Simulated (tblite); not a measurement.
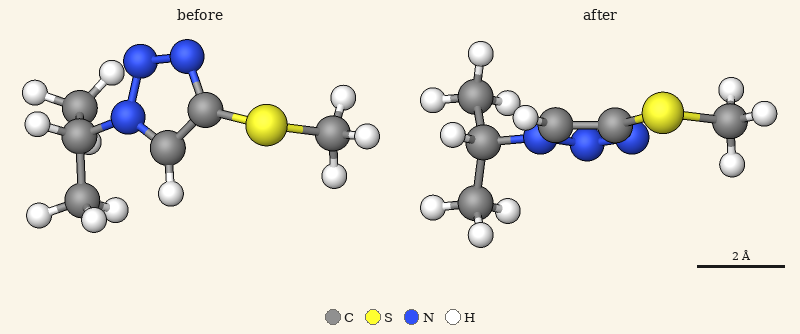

The structure of C6H11N3S before (left) and after (right) a relaxation, at one scale.

Style: ball-and-stick. Shown at a tilt.

These are results of GFN2-xTB geometry optimisation, gas phase (tblite), not measurements. 

Question: What changed between the two?

Answer: The largest move after the best rigid fit is that of an N atom, 2.46 Å. Largest moves by element: N 2.46 Å, H 2.35 Å, C 0.75 Å, S 0.32 Å. Among the contacts that change: N–N 1.332 → 1.282 Å, C–H 1.127 → 1.085 Å, C–S 1.773 → 1.742 Å, C–C 1.498 → 1.527 Å. Among the angles between lasting bonds that change: C–S–C 115.3° → 98.7°, C–C–H 123.8° → 132.0°, H–C–H 104.8° → 110.9°. Groups turn about C–N by about 110°, C–S by about 90°, C–C by about 50°. Over 270 geometry steps the energy falls by 1.064 eV.

The GFN2-xTB geometry optimisation behind this (21 atoms in its input) took 2.3 s of wall time on one thread of Arm Neoverse V1, with a peak memory of 0.18 GiB. The host was shared with other jobs, which can slow a run.
